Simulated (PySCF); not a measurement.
**C2H6F2Ge: density, localisation and related maps**

Input file:

```
{"job": {"kind": "uv", "xc": "CAM-B3LYP", "basis": "def2-SVPD", "nstates": 8, "ntriplets": 3}, "charge": 0, "multiplicity": 1}
F     -0.816167     1.150714     1.171849
C     -1.273654     0.456518     0.088348
F     -2.525433     0.049420     0.409143
C     -0.349782    -0.694194    -0.198839
Ge     1.501581    -0.016588    -0.045589
H     -1.358813     1.174724    -0.739811
H     -0.526870    -1.477485     0.539130
H     -0.570763    -1.103326    -1.183054
H      1.632866     1.241350    -0.839650
H      1.848563     0.255674     1.373079
H      2.443897    -1.034135    -0.600570
```

Launched as:

```sh
OMP_NUM_THREADS=1 python probes_run.py task.json out
```

Geometry: GFN2-xTB.

The calculation used CAM-B3LYP/def2-SVPD, SCF density, gas phase in PySCF 2.14.0.

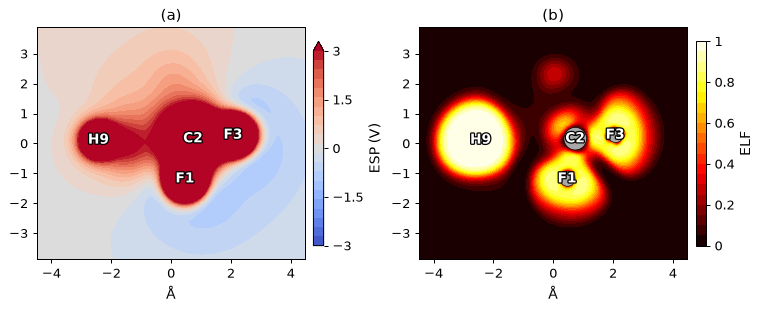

Figure 1. (a) molecular electrostatic potential; (b) electron localisation function on the plane of atoms F1, C2 and F3. Grey discs cover the atomic cores in the ELF map.

Describe what can be read from this map.

Atoms in the plane: F, C and H.
C–F (1.35 Å): the ELF peaks at about 0.85 between the atoms; a polar covalent bond.
The ELF also peaks beside F1 and F3, away from the bonds: lone-pair regions.
In this plane, outside the dense part of the molecule, the potential is most negative (−1.0 V) near F3.

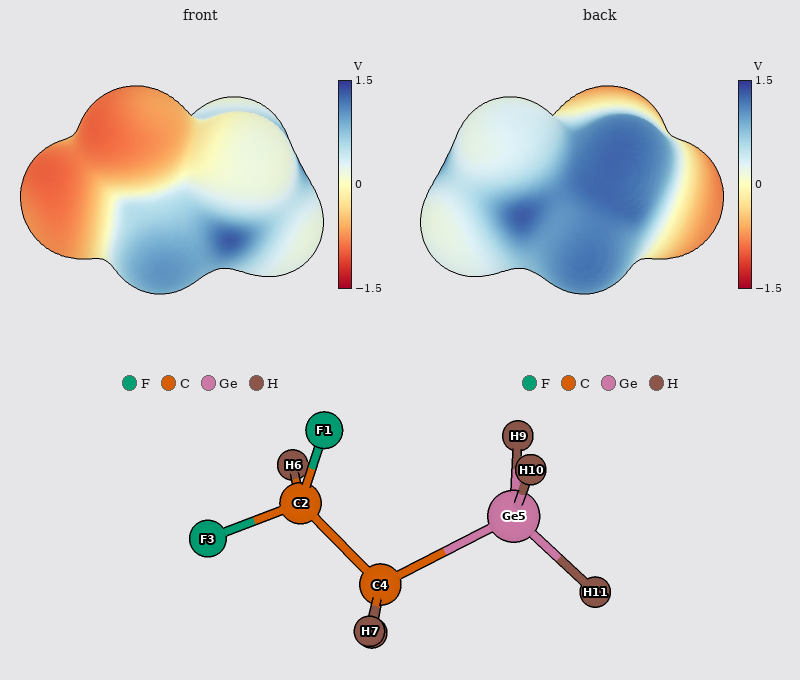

Figure 2. The electrostatic potential painted on the density surface at 0.002 e/bohr³, seen from the front and from behind; red is negative and blue positive. The bare structure is drawn below in the same view.

Which sites attract a positive test charge, and which a negative one?

A positive charge is drawn to the negative regions and a negative charge to the positive ones. The most negative region (about −0.9 V, or −21 kcal/mol for a unit charge) lies over F1 and F3, the most positive (about +1.3 V, or +30 kcal/mol for a unit charge) over C2, C4, Ge5 and H6.

How polar is the molecule by this calculation?

Its dipole moment is 2.09 D.

Run time: the TDDFT CAM-B3LYP/def2-SVPD run behind this (11 atoms in its input) took 53 s (wall time) on one thread of Arm Neoverse N1, with a peak memory of 0.74 GiB. The host was shared, so the time is rough.
